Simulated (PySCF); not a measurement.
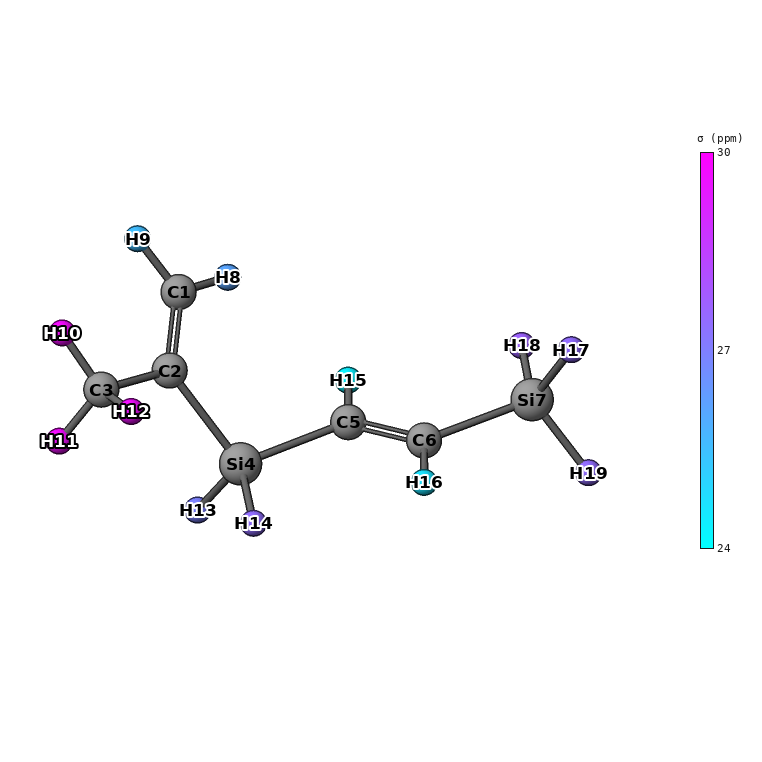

Atoms are coloured by their isotropic NMR shieldings (H only, the others grey). Geometry: an image of a reaction path computed with GFN2-xTB, not a minimum. Properties computed with GIAO PBE0/pcSseg-1 NMR shielding, non-relativistic, gas phase (PySCF 2.14.0).

Q: Which H atom is the most shielded (lowest chemical shift)?

A: H10 (29.74 ppm).

Q: Which H atom is the least shielded (highest chemical shift)?

A: H15 (24.38 ppm).

Q: How wide is the range of H shifts?

A: 5.36 ppm.

List the isotropic NMR shieldings of the H atoms.

| atom | σ (ppm) |
| --- | --- |
| H8 | 26.11 |
| H9 | 25.57 |
| H10 | 29.74 |
| H11 | 29.68 |
| H12 | 29.63 |
| H13 | 26.93 |
| H14 | 27.41 |
| H15 | 24.38 |
| H16 | 24.70 |
| H17 | 27.43 |
| H18 | 27.70 |
| H19 | 27.44 |

Time and hardware: the PBE0/pcSseg-1 NMR shielding run behind this (19 atoms in its input) took 91 s of wall time on one thread of Intel Xeon at 2.5 GHz, with a peak memory of 0.88 GiB. The host was shared, so the time is rough.
